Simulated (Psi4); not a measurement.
**CCSD(T)/def2-SVP (core potential) run of Cl2Hg (HgCl2)**

Aim: the energy change on altering one bond length of Cl2Hg (HgCl2) at CCSD(T)/def2-SVP (core potential), from 2 runs. 

The calculation is run with Psi4 1.11.

## 1. Starting point

Cl2Hg has 3 atoms, charge 0, and is taken as a singlet. SMILES: `[Cl][Hg][Cl]`. Geometry: a GFN2-xTB relaxation, a rough one for these elements and not checked as a minimum.

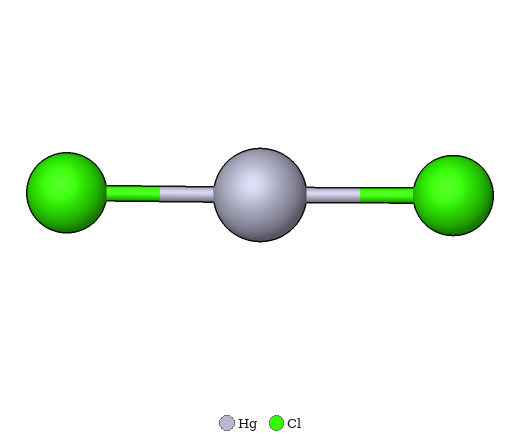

The structure, seen from a chosen angle (mercury light grey, chlorine green).

## 2. A single-point energy at CCSD(T)/def2-SVP (core potential)

Input file cl2hg.inp:

```
memory 1600 MB

molecule {
  0 1
  Hg    -0.006080    -0.003510     0.000820
  Cl    -0.014700    -0.020320     2.301100
  Cl     0.020780     0.023830    -2.301920
  symmetry c1
}

set {
  basis def2-SVP
  puream true
  e_convergence 1e-09
  d_convergence 1e-08
  scf_type pk
  num_frozen_docc 10
}

result, w = energy('ccsd(t)', return_wfn=True)
```

Command:

```sh
$ psi4 cl2hg.inp cl2hg.out -n 1
```

cl2hg.out:

```text
Psi4 1.11 release

   => Loading Basis Set <=

    Name: DEF2-SVP
    Role: ORBITAL
    Keyword: BASIS

    !!!  WARNING: ECP capability is in beta. Please check occupations closely.  !!!

         ---------------------------------------------------------
                                   SCF
                              RHF Reference
                        1 Threads,   1525 MiB Core
         ---------------------------------------------------------

  ==> Geometry <==

    Molecular point group: c1
    Full point group: Cs

    Geometry (in Angstrom), charge = 0, multiplicity = 1:

[... 89 lines left out ...]
                        Total Energy        Delta E     RMS |[F,P]|
[... 6 lines left out ...]
   @RHF iter   5: -1071.29067635118645   -4.65851e-04   5.61840e-05 DIIS
[... 5 lines left out ...]
   @RHF iter  11: -1071.29069541307285   -4.32010e-12   8.15577e-09 DIIS
[... 35 lines left out ...]
    Two-Electron Energy =                 657.1113962357201217
[... 100 lines left out ...]
	Frozen core energy     =  -1008.78270818197041
[... 34 lines left out ...]
    R_Convergence   =     1.0e-07
[... 61 lines left out ...]
    MP2 correlation energy                    =   -0.621011805360969
[... 6 lines left out ...]
      * CCSD total energy                     = -1071.912386560581808
[... 1 line left out ...]
            **************************
            *                        *
            *        CCTRIPLES       *
            *                        *
            **************************

    Wave function   =    CCSD_T
    Reference wfn   =      RHF

    Nuclear Rep. energy (wfn)                =  189.558138752732077
    SCF energy          (wfn)                = -1071.290695413072854
    Reference energy    (file100)            = -1071.290695413074218
    CCSD energy         (file100)            =   -0.621691147507672
    Total CCSD energy   (file100)            = -1071.912386560581808

    Number of ijk index combinations:              969
    Approx. words needed per explicit thread:          275684
    Number of threads for explicit ijk threading:    1

    MKL num_threads set to 1 for explicit threading.

    (T) energy                                =   -0.014228130950686
      * CCSD(T) total energy                  = -1071.926614691532677

    Psi4 run time: 0:00:10.07
```

It took 11 s on 1 thread of Intel Xeon Platinum 8559C (Emerald Rapids), shared host; peak memory 0.3 GiB.

## 3. The distorted shape

Input file cl2hg.xyz:

```xyz
3
Cl2Hg
Hg    -0.003494     0.001533    -0.689299
Cl    -0.014700    -0.020320     2.301100
Cl     0.023366     0.028873    -2.992039
```

Input file run_ase.py:

```python
import numpy as np
from ase.calculators.psi4 import Psi4
from ase.io import read

mol = read('cl2hg.xyz')
calc = Psi4(atoms=mol, method='ccsd(t)', basis='def2-SVP', memory='1600MB', num_threads=1, charge=0, multiplicity=1, label='psi4-calc')
calc.psi4.set_options({'puream': True, 'e_convergence': 1e-09, 'd_convergence': 1e-08, 'scf_type': 'pk', 'num_frozen_docc': 10})
mol.calc = calc

print(f'energy: {mol.get_potential_energy():.6f} eV')
```

Command:

```sh
$ python run_ase.py
```

psi4-calc.dat:

```text
=> Loading Basis Set <=

    Name: DEF2-SVP
    Role: ORBITAL
    Keyword: BASIS

    !!!  WARNING: ECP capability is in beta. Please check occupations closely.  !!!

         ---------------------------------------------------------
                                   SCF
                              RHF Reference
                        1 Threads,   1525 MiB Core
         ---------------------------------------------------------

  ==> Geometry <==

    Molecular point group: c1
    Full point group: C1

    Geometry (in Angstrom), charge = 0, multiplicity = 1:

[... 91 lines left out ...]
   @RHF iter SAD: -1069.85165846455448   -1.06985e+03   0.00000e+00
[... 5 lines left out ...]
   @RHF iter   6: -1071.23218602917041   -3.18963e-05   1.23887e-05 DIIS
[... 5 lines left out ...]
   @RHF iter  12: -1071.23218777222974   -1.36424e-11   8.11307e-09 DIIS
[... 35 lines left out ...]
    Two-Electron Energy =                 634.7516102777568676
[... 100 lines left out ...]
	Frozen core energy     =   -994.56792113999904
[... 34 lines left out ...]
    R_Convergence   =     1.0e-07
[... 61 lines left out ...]
    MP2 correlation energy                    =   -0.611436604534581
[... 6 lines left out ...]
      * CCSD total energy                     = -1071.852154349374132
[... 1 line left out ...]
            **************************
            *                        *
            *        CCTRIPLES       *
            *                        *
            **************************

    Wave function   =    CCSD_T
    Reference wfn   =      RHF

    Nuclear Rep. energy (wfn)                =  167.176777731158239
    SCF energy          (wfn)                = -1071.232187772229736
    Reference energy    (file100)            = -1071.232187772234056
    CCSD energy         (file100)            =   -0.619966577139965
    Total CCSD energy   (file100)            = -1071.852154349374132

    Number of ijk index combinations:              969
    Approx. words needed per explicit thread:          275684
    Number of threads for explicit ijk threading:    1

    MKL num_threads set to 1 for explicit threading.

    (T) energy                                =   -0.017218140709343
      * CCSD(T) total energy                  = -1071.869372490083379
```

Standard output:

```text
energy: -29167.051263 eV
```

Wall time 13 s (1 thread of Intel Xeon Platinum 8559C (Emerald Rapids), shared host); peak memory 0.31 GiB.

## 4. Summary of results

Level: CCSD(T)/def2-SVP (core potential), 10 core orbitals frozen.

```
                                                           quantity           value
                                          first shape: total energy  -1071.92661 Eh
                   first shape: HOMO energy (Hartree–Fock orbitals)       -11.93 eV
                   first shape: LUMO energy (Hartree–Fock orbitals)         1.01 eV
                 first shape: HOMO–LUMO gap (Hartree–Fock orbitals)        12.93 eV
          first shape: correlation energy (10 core orbitals frozen)      -635.9 mEh
                                        first shape: (T) correction      -14.23 mEh
                                         first shape: T1 diagnostic           0.017
                                      distorted shape: total energy  -1071.86937 Eh
               distorted shape: HOMO energy (Hartree–Fock orbitals)       -10.87 eV
               distorted shape: LUMO energy (Hartree–Fock orbitals)        -1.29 eV
             distorted shape: HOMO–LUMO gap (Hartree–Fock orbitals)         9.59 eV
      distorted shape: correlation energy (10 core orbitals frozen)      -637.2 mEh
                                    distorted shape: (T) correction      -17.22 mEh
                                     distorted shape: T1 diagnostic           0.026
energy change with the Hg1–Cl2 bond stretched from 2.300 to 2.990 Å        1.558 eV
```

**Reading.** With the Hg1–Cl2 bond stretched from 2.300 to 2.990 Å the energy rises by 1.56 eV (36 kcal/mol). The first shape isn't relaxed at this level, so the change isn't measured from a minimum. The triples (first shape) make up 2.2 % of the correlation energy. The T1 diagnostic (distorted shape) of 0.026 is above the customary mark of 0.02, so a single reference may not serve. The triples (distorted shape) make up 2.7 % of the correlation energy.
